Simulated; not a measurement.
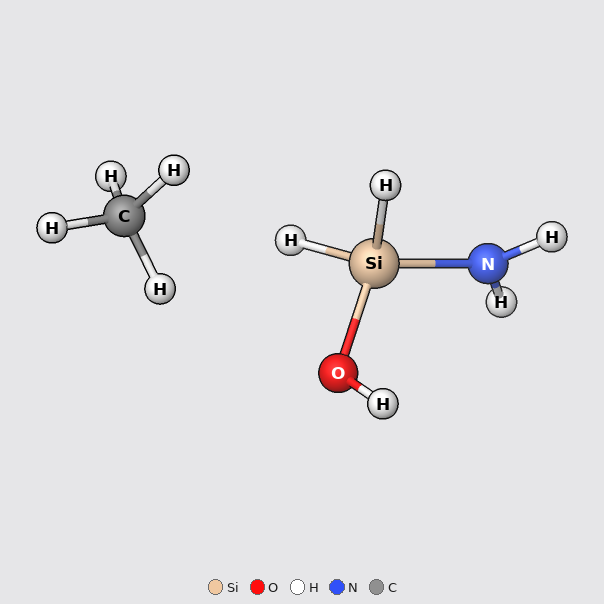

The picture shows a molecular structure as a ball-and-stick model.

Computed geometry: PBE0-D4/def2-TZVP optimisation. No frequency run is at hand to confirm it as a minimum.

Describe the molecule.

Formula CH9NOSi. Judged by distances it falls into 2 fragments: H5NOSi, CH4. The point group is C1. Coordination: 1 Si tetrahedral; 1 O bent; 1 N trigonal planar; 1 C tetrahedral.

Timing: a run of the PBE0-D4/def2-TZVP calculation behind this (13 atoms in its input) needed 2.9 min on 4 threads of Arm Neoverse V1. The host was shared, and the program was a development build.
